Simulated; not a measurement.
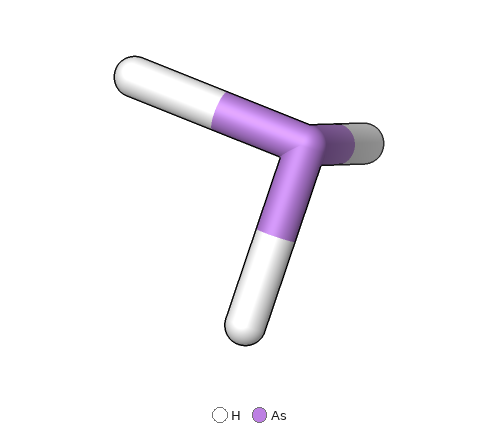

Computed geometry: PBE0-D4/def2-TZVP optimisation. Properties computed with RKS PBE0-D4/def2-TZVP.

Give the dipole moment at this level.

Answer. 0.34 D.

A run of the PBE0-D4/def2-TZVP relaxation behind this (4 atoms in its input) took 1.2 s on 4 threads of Arm Neoverse V2. The host was shared, so the time is rough. The program was a development build.
